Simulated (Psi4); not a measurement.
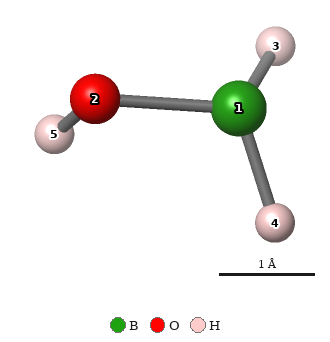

**Figure 1.** The input geometry (ball-and-stick view, seen at a tilt; atoms are numbered from 1 in the order of the input). Bond lengths as drawn: B–H 1.27 Å, B–O 1.53 Å and H–O 0.96 Å.

# Property calculation of BH3O (charge −1) (part 1 of 2)

- system: BH3O, charge −1, multiplicity 2, SMILES [BH2-]O
- method: M06-HF/aug-cc-pV(D+d)Z, UKS (Psi4 1.11)

The geometry comes from this level: GFN2-xTB.

## Output
```
Psi4 1.11 release

   => Loading Basis Set <=

    Name: AUG-CC-PV(D+D)Z
    Role: ORBITAL
    Keyword: BASIS

         ---------------------------------------------------------
                                   SCF
                              UKS Reference
                        1 Threads,   1525 MiB Core
         ---------------------------------------------------------

  ==> Geometry <==

    Molecular point group: c1
    Full point group: C1

    Geometry (in Angstrom), charge = -1, multiplicity = 2:

       Center              X                  Y                   Z               Mass
    ------------   -----------------  -----------------  -----------------  -----------------
         B            0.059949653716    -0.032755695551    -0.843497939343    11.009305360000
         O            0.059949653716    -0.032755695551     0.683992060657    15.994914619570
         H            0.059949653716     1.144161874226    -1.312857583114     1.007825032230
         H           -0.925605635038    -0.675538621451    -1.312935544930     1.007825032230
         H           -0.740668117489     0.409050926724     0.984567545208     1.007825032230

  Running in c1 symmetry.

  Rotational constants: A =      4.84985  B =      0.79882  C =      0.76822 [cm^-1]
  Rotational constants: A = 145394.95139  B =  23947.99541  C =  23030.79594 [MHz]
  Nuclear repulsion =   28.051309036259024

  Charge       = -1
  Multiplicity = 2
  Electrons    = 17
  Nalpha       = 9
  Nbeta        = 8

  ==> Algorithm <==

  SCF Algorithm Type is DIRECT.
  DIIS enabled.
  MOM disabled.
  Fractional occupation disabled.
  Guess Type is SAD.
  Energy threshold   = 1.00e-06
  Density threshold  = 1.00e-06
  Integral threshold = 1.00e-12

  ==> Primary Basis <==

  Basis Set: AUG-CC-PV(D+D)Z
    Blend: AUG-CC-PV(D+D)Z
    Number of shells: 33
    Number of basis functions: 73
    Number of Cartesian functions: 77
    Spherical Harmonics?: true
    Max angular momentum: 2

  ==> DFT Potential <==

   => LibXC <=

    Version 7.1.2

   => Composite Functional: M06-HF <=

    Deriv               =              1
    GGA                 =           TRUE
    Meta                =           TRUE

    Exchange Hybrid     =           TRUE
    MP2 Hybrid          =          FALSE

   => Exchange Functionals <=

    1.0000   XC_HYB_MGGA_X_M06_HF

   => Exact (HF) Exchange <=

    1.0000               HF

   => Correlation Functionals <=

    1.0000   XC_MGGA_C_M06_HF

   => LibXC Density Thresholds  <==

    XC_MGGA_C_M06_HF:  1.00E-12
    XC_HYB_MGGA_X_M06_HF:  1.00E-15

   => Molecular Quadrature <=

    Radial Scheme          =       TREUTLER
    Pruning Scheme         =           NONE
    Nuclear Scheme         =       TREUTLER

    Blocking Scheme        =         OCTREE
    BS radius alpha        =              1
    Pruning alpha          =              1
    Radial Points          =             75
    Spherical Points       =            302
    Total Points           =         110415
    Total Blocks           =            865
    Max Points             =            256
    Max Functions          =             73
    Weights Tolerance      =       1.00E-15

   => Loading Basis Set <=

    Name: (AUG-CC-PV(D+D)Z AUX)
    Role: JKFIT
    Keyword: DF_BASIS_SCF

  Starting with a DF guess...

  ==> Integral Setup <==

  DFHelper Memory: AOs need 0.012 GiB; user supplied 0.540 GiB.
  SCF_SUBTYPE=INCORE selected. In-core MEM_DF algorithm will be used.
  Using in-core AOs.

  ==> MemDFJK: Density-Fitted J/K Matrices <==

    J tasked:                   Yes
    K tasked:                   Yes
    wK tasked:                   No
    Memory [MiB]:               552
    Algorithm:                 Core
    Schwarz Cutoff:           1E-12
    Mask sparsity (%):       0.0000
    Fitting Condition:        1E-10

   => Auxiliary Basis Set <=

  Basis Set: (AUG-CC-PV(D+D)Z AUX)
    Blend: AUG-CC-PVDZ-JKFIT
    Number of shells: 92
    Number of basis functions: 268
    Number of Cartesian functions: 307
    Spherical Harmonics?: true
    Max angular momentum: 3

  Cached 100.0% of DFT collocation blocks in 0.578 [GiB].

  Minimum eigenvalue in the overlap matrix is 3.6422164194E-04.
  Reciprocal condition number of the overlap matrix is 4.6594543296E-05.
    Using symmetric orthogonalization.

  ==> Pre-Iterations <==

  SCF Guess: Superposition of Atomic Densities via on-the-fly atomic UHF (no occupation information).

   -------------------------
    Irrep   Nso     Nmo
   -------------------------
     A         73      73
   -------------------------
    Total      73      73
   -------------------------

  ==> Iterations <==

                           Total Energy        Delta E     RMS |[F,P]|

   @DF-UKS iter SAD:  -100.94101130311759   -1.00941e+02   0.00000e+00
   @DF-UKS iter   1:  -101.67692829437794   -7.35917e-01   7.13878e-03 DIIS/ADIIS/SHIFT
   @DF-UKS iter   2:  -101.80020924373861   -1.23281e-01   3.97723e-03 DIIS/ADIIS/SHIFT
   @DF-UKS iter   3:  -101.82840000029701   -2.81908e-02   7.34652e-04 DIIS/ADIIS/SHIFT
   @DF-UKS iter   4:  -101.83116152745625   -2.76153e-03   3.44968e-04 DIIS/ADIIS/SHIFT
   @DF-UKS iter   5:  -101.83243658467754   -1.27506e-03   1.88349e-04 DIIS/ADIIS/SHIFT
   @DF-UKS iter   6:  -101.83303026716180   -5.93682e-04   1.22945e-04 DIIS/ADIIS/SHIFT
   @DF-UKS iter   7:  -101.83336687598803   -3.36609e-04   8.32956e-05 DIIS/SHIFT
   @DF-UKS iter   8:  -101.83354340002360   -1.76524e-04   5.85777e-05 DIIS/SHIFT
   @DF-UKS iter   9:  -101.83364056143257   -9.71614e-05   4.30849e-05 DIIS/SHIFT
   @DF-UKS iter  10:  -101.83368709269780   -4.65313e-05   3.13034e-05 DIIS/SHIFT
   @DF-UKS iter  11:  -101.83371245128305   -2.53586e-05   2.37090e-05 DIIS/SHIFT
   @DF-UKS iter  12:  -101.83372552980720   -1.30785e-05   1.82230e-05 DIIS/SHIFT
   @DF-UKS iter  13:  -101.83373330359309   -7.77379e-06   1.40747e-05 DIIS/SHIFT
   @DF-UKS iter  14:  -101.83373839325182   -5.08966e-06   1.06232e-05 DIIS/SHIFT
   @DF-UKS iter  15:  -101.83374169688564   -3.30363e-06   8.12252e-06 DIIS/SHIFT
   @DF-UKS iter  16:  -101.83374375032187   -2.05344e-06   6.24164e-06 DIIS/SHIFT
   @DF-UKS iter  17:  -101.83374501411394   -1.26379e-06   4.88003e-06 DIIS/SHIFT
   @DF-UKS iter  18:  -101.83374576782377   -7.53710e-07   3.84033e-06 DIIS/SHIFT
   @DF-UKS iter  19:  -101.83374622195738   -4.54134e-07   2.92040e-06 DIIS/SHIFT
   @DF-UKS iter  20:  -101.83374648508043   -2.63123e-07   2.21073e-06 DIIS/SHIFT
   @DF-UKS iter  21:  -101.83374662137882   -1.36298e-07   1.68853e-06 DIIS/SHIFT
   @DF-UKS iter  22:  -101.83374669193891   -7.05601e-08   1.26319e-06 DIIS/SHIFT
   @DF-UKS iter  23:  -101.83374672857089   -3.66320e-08   9.24042e-07 DIIS/SHIFT

  DF guess converged.

  ==> DirectJK: Integral-Direct J/K Matrices <==

    J tasked:                  Yes
    K tasked:                  Yes
    wK tasked:                  No
    Integrals threads:           1
    Screening Type:        SCHWARZ
    Screening Cutoff:        1E-12
    Incremental Fock:           No

   @UKS iter  24:  -101.83379116899026   -1.01834e+02   3.84385e-06 DIIS/SHIFT
   @UKS iter  25:  -101.83379121506294   -4.60727e-08   1.13693e-06 DIIS/SHIFT
   @UKS iter  26:  -101.83379122348518   -8.42223e-09   5.15469e-07 DIIS/SHIFT
  Energy and wave function converged.

  ==> Post-Iterations <==

   Electrons on quadrature grid:
      Nalpha   =    9.0000153644 ; deviation = 1.536e-05
      Nbeta    =    7.9999997750 ; deviation = -2.250e-07
      Ntotal   =   17.0000151394 ; deviation = 1.514e-05

   @Spin Contamination Metric:   4.959501733E-03
   @S^2 Expected:                7.500000000E-01
   @S^2 Observed:                7.549595017E-01
   @S   Expected:                5.000000000E-01
   @S   Observed:                5.000000000E-01

    Orbital Energies [Eh]
    ---------------------

    Alpha Occupied:

       1A    -19.995693     2A     -7.183574     3A     -0.990040
       4A     -0.472333     5A     -0.393236     6A     -0.311931
       7A     -0.281723     8A     -0.179704     9A     -0.022918

    Alpha Virtual:

      10A      0.432363    11A      0.464984    12A      0.469293
      13A      0.481087    14A      0.505510    15A      0.514909
      16A      0.595643    17A      0.637798    18A      0.646688
      19A      0.656443    20A      0.706143    21A      0.712596
      22A      0.727875    23A      0.778653    24A      0.802174
      25A      0.802979    26A      0.832157    27A      0.852731
      28A      0.858064    29A      0.864200    30A      0.915543
      31A      0.944257    32A      0.965920    33A      0.995129
      34A      1.001498    35A      1.046425    36A      1.061378
      37A      1.069280    38A      1.105168    39A      1.131770
      40A      1.196315    41A      1.205886    42A      1.311868
      43A      1.396388    44A      1.447878    45A      1.475247
      46A      1.521046    47A      1.534408    48A      1.567019
      49A      1.604014    50A      1.679350    51A      1.712068
      52A      1.796057    53A      1.859856    54A      1.913786
      55A      1.986568    56A      2.039233    57A      2.044844
      58A      2.227167    59A      2.361233    60A      2.395637
      61A      2.469889    62A      2.527417    63A      2.563026
      64A      2.628255    65A      2.631343    66A      2.776901
      67A      2.948412    68A      3.106991    69A      3.935905
      70A      3.946251    71A      3.979615    72A      3.981746
      73A      4.360636

    Beta Occupied:

       1A    -19.995037     2A     -7.185142     3A     -0.985855
       4A     -0.457880     5A     -0.381677     6A     -0.307531
       7A     -0.274106     8A     -0.179220

    Beta Virtual:

       9A      0.232422    10A      0.326018    11A      0.335310
      12A      0.368380    13A      0.380756    14A      0.415425
      15A      0.449332    16A      0.502248    17A      0.568061
      18A      0.600262    19A      0.607440    20A      0.617350
      21A      0.624574    22A      0.632905    23A      0.672886
      24A      0.695083    25A      0.714809    26A      0.747398
      27A      0.793820    28A      0.810484    29A      0.818097
      30A      0.821920    31A      0.872073    32A      0.878690
      33A      0.912828    34A      0.932753    35A      0.943492
      36A      0.999010    37A      1.006071    38A      1.057360
      39A      1.081968    40A      1.205005    41A      1.226440
      42A      1.282313    43A      1.373000    44A      1.442359
      45A      1.450149    46A      1.517534    47A      1.546889
      48A      1.558786    49A      1.612462    50A      1.689493
      51A      1.704037    52A      1.781516    53A      1.879842
      54A      1.934786    55A      2.008271    56A      2.031037
      57A      2.195308    58A      2.327511    59A      2.401113
      60A      2.442912    61A      2.526911    62A      2.564771
      63A      2.617330    64A      2.678739    65A      2.788758
      66A      2.795586    67A      2.969745    68A      3.103017
      69A      3.936880    70A      3.947641    71A      3.978737
      72A      3.979258    73A      4.354699

    Final Occupation by Irrep:
              A
    DOCC [     8 ]
    SOCC [     1 ]
    NA   [     9 ]
    NB   [     8 ]

  @UKS Final Energy:  -101.83379122348518

   => Energetics <=

    Nuclear Repulsion Energy =             28.0513090362590241
    One-Electron Energy =                -197.6609695348686273
    Two-Electron Energy =                  68.3575658980298186
    DFT Exchange-Correlation Energy =      -0.5816966229053968
    Empirical Dispersion Energy =           0.0000000000000000
    VV10 Nonlocal Energy =                  0.0000000000000000
    Total Energy =                       -101.8337912234851785

  UHF NO Occupations:
  HONO-2 :    7  A 1.9994248
  HONO-1 :    8  A 1.9990586
  HONO-0 :    9  A 1.0000000
  LUNO+0 :   10  A 0.0009414
  LUNO+1 :   11  A 0.0005752
  LUNO+2 :   12  A 0.0005458
  LUNO+3 :   13  A 0.0002657

Computation Completed

Properties will be evaluated at   0.000000,   0.000000,   0.000000 [a0]

Properties computed using the SCF density matrix

 Multipole Moments:
```

The Psi4 run behind this (5 atoms in its input) needed 33 s of wall time on one thread of Intel Xeon Platinum 8259CL (Skylake/Cascade Lake). Command: `psi4 input.dat output.dat -n 1`. The host was shared with other jobs, which can slow a run.
